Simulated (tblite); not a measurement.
Geometry relaxation of C$_{5}$H$_{14}$Si$_{2}$ (part 1 of 2)

The run: geometry relaxation of C$_{5}$H$_{14}$Si$_{2}$. Method and program: GFN2-xTB geometry optimisation, gas phase (tblite 0.8.0).

It belongs to a series of runs on one base structure; here: C replaced by Si.

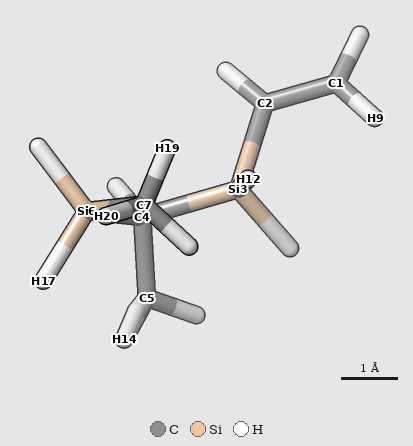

*The input geometry (stick view, seen at a tilt; atoms are numbered from 1 in the order of the input).*

### Input file
```
{"job": {"kind": "relax", "xc": "GFN2-xTB", "basis": "xTB"}, "charge": 0, "multiplicity": 1}
C      3.334600     1.103600     0.543000
C      2.414600     0.618800    -0.296200
Si     0.861000    -0.020500     0.450200
C     -0.218700    -0.848600    -0.780300
C     -0.554200    -2.195200    -0.173900
Si    -1.791600     0.118000    -0.963600
C     -2.071700     1.338900     0.400100
H      4.285400     1.510400     0.254000
H      3.109400     1.112600     1.620500
H      2.605200     0.589400    -1.359900
H      1.241500    -0.975600     1.509600
H      0.123300     1.091600     1.091200
H      0.230000    -1.006500    -1.729200
H     -1.641400    -2.301500     0.197500
H      0.191800    -2.650800     0.454200
H     -1.019600    -2.162500    -0.053500
H     -2.891400    -0.864800    -0.917700
H     -1.724600     0.775200    -2.257500
H     -1.463400     2.254800     0.292400
H     -3.143700     1.665100     0.334500
H     -1.885300     0.864400     1.384300
```

The first line tells a small driver script what to run in tblite; the rest is the geometry in Å.

Hardware: 1 CPU thread, shared host.

Run as:
```bash
OMP_NUM_THREADS=1 python <driver script> task.json out
```

### Output
```
step      E/eV     max force
  0    -538.57282  215.760
  1    -566.39610   23.466
  2    -569.76122   10.735
  3    -570.69008    8.370
  4    -571.47433    4.212
  5    -571.60569    3.803
  6    -571.92711    2.925
  7    -572.05581    2.801
  8    -572.41889    2.721
  9    -572.69666    2.718
 10    -572.99319    1.399
 11    -573.13070    1.252
 12    -573.17249    1.283
 13    -573.22944    1.530
 14    -573.28260    1.853
 15    -573.39202    2.595
 16    -573.63080    4.488
 17    -573.79224    6.496
 18    -574.14916    6.898
 19    -575.03916    7.214
 20    -575.70132    4.362
 21    -576.27144    4.672
 22    -576.77790    3.675
 23    -577.24014    1.835
 24    -577.39153    1.555
 25    -577.49885    1.234
 26    -577.61348    0.749
 27    -577.67247    0.511
 28    -577.70449    0.383
 29    -577.72136    0.393
 30    -577.73448    0.259
 31    -577.74543    0.248
 32    -577.75284    0.181
 33    -577.75656    0.184
 34    -577.75969    0.173
 35    -577.76376    0.207
 36    -577.76823    0.177
 37    -577.77199    0.135
 38    -577.77500    0.140
 39    -577.77829    0.172
 40    -577.78271    0.202
 41    -577.78787    0.187
 42    -577.79241    0.156
 43    -577.79591    0.137
 44    -577.79913    0.192
 45    -577.80267    0.190
 46    -577.80650    0.146
 47    -577.81067    0.156
 48    -577.81525    0.186
 49    -577.81985    0.174
 50    -577.82348    0.141
 51    -577.82586    0.108
 52    -577.82751    0.123
 53    -577.82909    0.104
 54    -577.83079    0.086
 55    -577.83256    0.083
 56    -577.83452    0.118
 57    -577.83682    0.143
 58    -577.83921    0.119
 59    -577.84114    0.096
 60    -577.84255    0.106
 61    -577.84389    0.103
 62    -577.84530    0.118
 63    -577.84656    0.090
 64    -577.84749    0.065
 65    -577.84832    0.076
 66    -577.84946    0.105
 67    -577.85117    0.142
 68    -577.85323    0.134
 69    -577.85514    0.107
 70    -577.85657    0.070
 71    -577.85781    0.104
 72    -577.85922    0.119
 73    -577.86131    0.106
 74    -577.86327    0.079
 75    -577.86484    0.098
 76    -577.86672    0.106
 77    -577.86885    0.118
 78    -577.87150    0.121
 79    -577.87475    0.138
 80    -577.87861    0.177
 81    -577.88260    0.171
 82    -577.88612    0.125
 83    -577.88910    0.149
 84    -577.88390    0.400
 85    -577.89403    0.130
 86    -577.89598    0.110
 87    -577.90089    0.129
 88    -577.90232    0.131
 89    -577.90821    0.143
 90    -577.91194    0.158
 91    -577.91613    0.118
 92    -577.91806    0.102
 93    -577.91984    0.103
 94    -577.92186    0.133
 95    -577.92464    0.153
 96    -577.92717    0.121
 97    -577.92891    0.101
 98    -577.93038    0.113
 99    -577.93156    0.095
100    -577.93288    0.056
101    -577.93346    0.051
102    -577.93418    0.054
103    -577.93484    0.055
104    -577.93580    0.069
105    -577.93697    0.079
106    -577.93838    0.064
107    -577.93977    0.071
108    -577.94104    0.073
109    -577.94222    0.065
110    -577.94335    0.071
111    -577.94432    0.063
112    -577.94515    0.069
113    -577.94594    0.069
114    -577.94681    0.067
115    -577.94782    0.074
116    -577.94879    0.067
117    -577.94957    0.057
118    -577.95026    0.062
119    -577.95107    0.079
120    -577.95212    0.088
121    -577.95326    0.067
122    -577.95418    0.057
123    -577.95487    0.060
124    -577.95548    0.052
125    -577.95610    0.048
126    -577.95664    0.048
127    -577.95707    0.046
128    -577.95745    0.038
129    -577.95781    0.031
130    -577.95798    0.028
131    -577.95818    0.028
132    -577.95833    0.028
133    -577.95850    0.023
134    -577.95862    0.021
135    -577.95871    0.019
136    -577.95878    0.018
137    -577.95886    0.017
138    -577.95893    0.019
139    -577.95898    0.022
140    -577.95903    0.020
141    -577.95907    0.017
142    -577.95911    0.013
143    -577.95915    0.010
```

### Trajectory as extended XYZ (Å, eV, eV/Å), 11 of the 144 frames kept, from step=0 to step=143
```
21
Properties=species:S:1:pos:R:3:forces:R:3 step=0 energy=-538.57282
C     3.3346    1.1036    0.5430   -0.7420  -0.2350   0.1060
C     2.4146    0.6188   -0.2962    1.3710   0.6620   0.4050
Si    0.8610   -0.0205    0.4502    0.4710   0.7450   1.1830
C    -0.2187   -0.8486   -0.7803   -0.1460   0.0470   0.3240
C    -0.5542   -2.1952   -0.1739  208.3520 -15.7840 -53.7830
Si   -1.7916    0.1180   -0.9636   -0.3450  -0.0830  -0.9890
C    -2.0717    1.3389    0.4001   -1.2340   0.9540   0.6740
H     4.2854    1.5104    0.2540    0.1340   0.0160  -0.0960
H     3.1094    1.1126    1.6205    0.2800   0.0480  -0.6750
H     2.6052    0.5894   -1.3599    0.0540   0.0570   0.0360
H     1.2415   -0.9756    1.5096    0.0300   0.1140   0.0790
H     0.1233    1.0916    1.0912    0.7240  -0.2340   0.1790
H     0.2300   -1.0065   -1.7292    0.6010   0.0300  -1.0490
H    -1.6414   -2.3015    0.1975   -7.7930  -1.2220   4.3910
H     0.1918   -2.6508    0.4542    0.4550  -0.1040   0.4820
H    -1.0196   -2.1625   -0.0535  -201.9600  14.9970  49.0700
H    -2.8914   -0.8648   -0.9177   -0.2120  -0.0050  -0.0630
H    -1.7246    0.7752   -2.2575   -0.1800   0.2010  -0.2620
H    -1.4634    2.2548    0.2924   -0.3660  -0.5960   0.1810
H    -3.1437    1.6651    0.3345    0.8850  -0.2080   0.3560
H    -1.8853    0.8644    1.3843   -0.3770   0.6020  -0.5490
21
Properties=species:S:1:pos:R:3:forces:R:3 step=14 energy=-573.28260
C     3.4547    1.1651    0.5461    0.0620   0.0090  -0.0830
C     2.5424    0.6642   -0.2674    0.0570   0.0230   0.1650
Si    0.9954    0.0074    0.5345   -0.6780   0.0500  -0.1330
C    -0.1701   -0.8351   -0.7434    0.1470  -0.1090   0.0740
C    -0.4116   -2.2744   -0.4457   -1.8390  -0.0440   0.2270
Si   -1.8240    0.1352   -1.0178    0.3690  -0.6530  -0.2930
C    -2.1578    1.3466    0.3730   -0.1610   0.1670   0.0750
H     4.3946    1.5589    0.2170    0.2690   0.1560  -0.0880
H     3.2699    1.1871    1.6070    0.1250   0.0250   0.0360
H     2.6899    0.6422   -1.3354    0.1230   0.0050  -0.0550
H     1.2907   -0.9531    1.5927    0.1540  -0.1730   0.1280
H     0.3348    1.1336    1.2169    0.1660  -0.0400   0.0030
H     0.3384   -0.8918   -1.7254   -0.2340   0.1940   0.2420
H    -2.0335   -2.3615    0.7190    0.2340   0.2510   0.3200
H     0.2004   -2.6697    0.3470    0.3540  -0.1800   0.2990
H    -1.5574   -2.5997   -0.2070    1.1080  -0.0850  -0.8850
H    -2.9132   -0.8470   -1.0420   -0.0640   0.0320  -0.1080
H    -1.7436    0.8194   -2.3058   -0.0240   0.1510  -0.1150
H    -1.5271    2.2240    0.2777   -0.0370   0.0330   0.1160
H    -3.1911    1.6708    0.3113   -0.0470   0.0810   0.1220
H    -1.9908    0.8947    1.3471   -0.0830   0.1080  -0.0460
21
Properties=species:S:1:pos:R:3:forces:R:3 step=29 energy=-577.72136
C     3.4992    1.1818    0.5439    0.0770  -0.0370  -0.0840
C     2.5439    0.6523   -0.2038   -0.0960  -0.1190  -0.0610
Si    0.9477   -0.0268    0.5403    0.0880  -0.0710   0.0830
C    -0.2921   -0.8747   -0.6585   -0.0370   0.1010   0.0740
C    -0.7756   -2.1855   -0.0187    0.3390  -0.0030   0.1980
Si   -1.8682    0.1392   -1.0555   -0.0270   0.1020  -0.0610
C    -2.2316    1.3663    0.3485   -0.0790  -0.0490  -0.0520
H     4.4103    1.5778    0.1165   -0.0090  -0.0080   0.0550
H     3.4269    1.2300    1.6225   -0.0600   0.0220  -0.1700
H     2.6871    0.6026   -1.2778    0.0290   0.0800   0.0470
H     1.3519   -1.0418    1.5350   -0.0470   0.0810   0.0060
H     0.3459    1.1248    1.2283    0.0370  -0.1060   0.0900
H     0.2212   -1.0669   -1.6103   -0.1000  -0.2220   0.1870
H    -1.2448   -1.9591    0.9384   -0.1400  -0.0430  -0.0880
H     0.0403   -2.8693    0.2037    0.2000   0.0080  -0.0820
H    -1.4812   -2.7291   -0.6377   -0.1040   0.0840  -0.1210
H    -2.9806   -0.8200   -1.2079    0.0220   0.1310   0.0090
H    -1.7158    0.8645   -2.3239    0.0190   0.0360  -0.0110
H    -1.5743    2.2298    0.2775   -0.0900  -0.0350   0.0330
H    -3.2574    1.7261    0.3250    0.0630  -0.0320  -0.0300
H    -2.0618    0.8953    1.3141   -0.0850   0.0800  -0.0200
21
Properties=species:S:1:pos:R:3:forces:R:3 step=43 energy=-577.79591
C     3.4957    1.1649    0.4743   -0.0190  -0.0380  -0.0050
C     2.5264    0.6287   -0.2511   -0.0050  -0.0230   0.0360
Si    0.9706   -0.0458    0.5863    0.0380   0.0680   0.1130
C    -0.3005   -0.8649   -0.5894    0.0700  -0.0180   0.0370
C    -0.7434   -2.2056    0.0166    0.0160   0.0090  -0.0890
Si   -1.8356    0.1894   -1.0552    0.0940  -0.0760  -0.0280
C    -2.2837    1.3955    0.3324   -0.0240  -0.0350  -0.0370
H     4.4109    1.5641    0.0624   -0.0360  -0.0210  -0.0630
H     3.4093    1.2182    1.5473    0.0230   0.0430   0.0220
H     2.6578    0.5796   -1.3256   -0.0840  -0.0060   0.0130
H     1.3961   -1.0424    1.5870    0.0310  -0.0360  -0.0540
H     0.3911    1.0568    1.3717   -0.0050  -0.0160  -0.0480
H     0.2193   -1.0918   -1.5275   -0.0420  -0.0380   0.0250
H    -1.2328   -2.0660    0.9797    0.0460   0.0430  -0.0550
H     0.1074   -2.8721    0.1626   -0.0200   0.0670   0.0380
H    -1.4446   -2.7119   -0.6432   -0.0470  -0.0270  -0.0290
H    -2.9828   -0.7122   -1.2604    0.0280  -0.0140  -0.0190
H    -1.6219    0.9191   -2.3150    0.0620   0.0050   0.0380
H    -1.6557    2.2805    0.3272   -0.0130  -0.0110  -0.0080
H    -3.3132    1.7140    0.2179   -0.0490   0.0840   0.0690
H    -2.1794    0.9187    1.3016   -0.0650   0.0420   0.0450
21
Properties=species:S:1:pos:R:3:forces:R:3 step=57 energy=-577.83682
C     3.4934    1.1600    0.3842    0.0300  -0.0050   0.0290
C     2.4648    0.6107   -0.2409    0.0650  -0.0030  -0.0240
Si    0.9801   -0.0840    0.6883    0.0210   0.0290  -0.0970
C    -0.2784   -0.8653   -0.5204    0.0300   0.0120  -0.0100
C    -0.7286   -2.2236    0.0227    0.0060   0.0540   0.0290
Si   -1.7758    0.2193   -1.0223    0.0090   0.0500   0.0560
C    -2.3774    1.4218    0.3240    0.0110  -0.0020   0.0110
H     4.3759    1.5286   -0.1187   -0.0540   0.0130  -0.0430
H     3.4989    1.2581    1.4580    0.0150   0.0120   0.0050
H     2.5066    0.5259   -1.3200   -0.0280   0.0140  -0.0160
H     1.4839   -1.1172    1.6015    0.0080  -0.0690   0.0680
H     0.3907    0.9809    1.4977   -0.0740   0.0740   0.0970
H     0.2644   -1.0651   -1.4500   -0.0090  -0.0220  -0.0450
H    -1.2322   -2.1030    0.9786   -0.0370  -0.0400   0.0150
H     0.1327   -2.8708    0.1726   -0.0050  -0.0690   0.0500
H    -1.4086   -2.7258   -0.6624   -0.0310   0.0230  -0.0220
H    -2.8930   -0.6701   -1.3814    0.0150   0.0040  -0.0140
H    -1.3884    0.9986   -2.2077   -0.0240   0.0300  -0.0150
H    -1.7408    2.3025    0.3733   -0.0270  -0.0580   0.0030
H    -3.3879    1.7631    0.1076    0.0800  -0.0260   0.0020
H    -2.3891    0.9724    1.3148   -0.0010  -0.0190  -0.0810
```

The GFN2-xTB geometry optimisation behind this (21 atoms in its input) took 1.1 s of wall time on one thread of Arm Neoverse V2, with a peak memory of 0.18 GiB. The machine was shared, so the time is rough.
